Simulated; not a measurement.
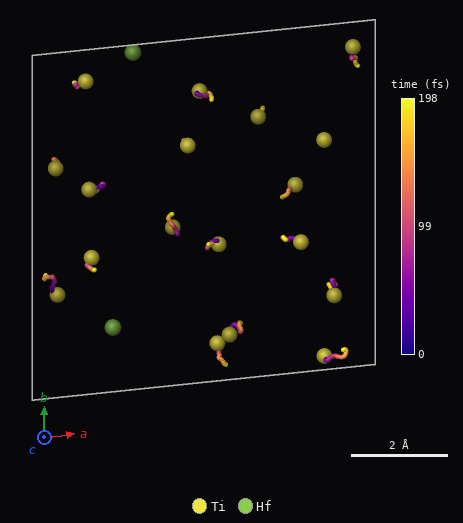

First-principles dynamics of an amorphous cell of composition HfTi9 (20 atoms in the cell), 198 fs long. It starts from the last geometry of an earlier run, with fresh velocities. Dots mark each atom's position at evenly spaced times, coloured by time; spheres stand at the starting positions. Seen along the c axis in the simulation cell.

Computed with an electronic-structure code, DFT PBE, scalar-relativistic, plane waves, PAW. Run with plane-wave cutoff 420 eV; k-point mesh 1 × 1 × 1; Fermi-Dirac smearing 0.05 eV; volume 1.05 times that of the reference cell; set temperature 300 K; time step 3 fs.

What do the traces tell about the motion?

In the second half of the run the atoms are, in the root-mean-square, this far from where they began (common drift taken out): Ti 0.33 Å, Hf 0.10 Å. The run lasts only 198 fs, too short to tell vibration from diffusion. Over the second half the temperature averages 319 K (spread ±32 K). The potential energy still changes at the end, so equilibrium isn't shown. The potential energy in the second half lies on average 111 meV per atom below the first frame. The first frame is far from relaxed (forces up to 2.3 eV/Å), so much of the motion is the structure settling. The mean pressure there is −4.4 GPa.

Limits of the set-up: the k-point mesh may be coarse for a cell with partly filled bands; the periodic images lie only 7.2 Å apart, so the values are limited by the cell's size.

The run took 6.1 min on 2 threads of Intel(R) Xeon(R) Platinum 8175M CPU @ 2.50GHz (Skylake/Cascade Lake), on a shared host, peak memory 0.8 GiB.
